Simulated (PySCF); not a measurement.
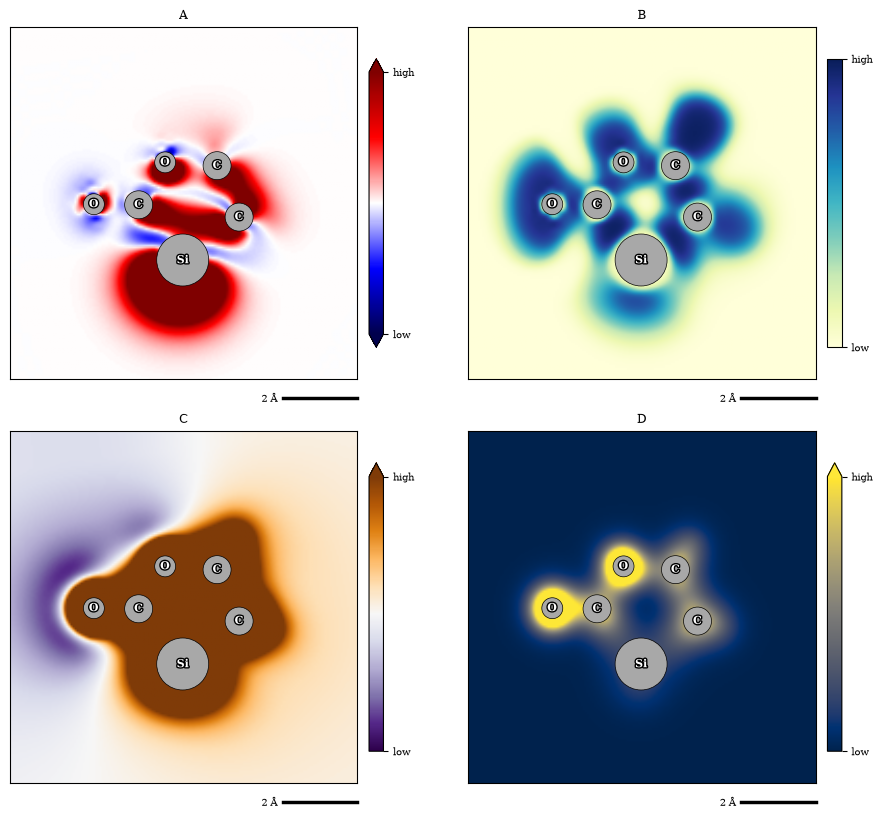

C3H5O2Si (SMILES O=C1OCC[SiH]1) (doublet): 4 fields on the plane of atoms O1, C2 and Si6, with unlabelled colour scales. Grey discs cover the atomic cores.

Geometry: GFN2-xTB.

The calculation used PySCF, UKS B3LYP, pcH-1 on C H O Si, non-relativistic, mean-field spin-orbit, GIAO.

Question: Match the panels to the quantities (electron density, electron localisation function, electrostatic potential and spin density).

Answer: Panel A: spin density (confined to the atoms that carry the unpaired spin). Panel B: electron localisation function. Panel C: electrostatic potential (strongly positive close to the atoms, with negative regions outside electron-rich atoms). Panel D: electron density. From the grid: C–O (1.20 Å): ρ is about 3.3 e/Å³ halfway; the ELF peaks at about 0.85 between the atoms: a short, multiple covalent bond. C–C (1.53 Å): the density is about 1.6 e/Å³ at the midpoint; the ELF peaks at about 0.95 between the atoms: a shared electron pair.

The PySCF run behind this (11 atoms in its input) took 43 s (wall time) on one thread of Arm Neoverse V1, with a peak memory of 0.72 GiB. The host was shared with other jobs.
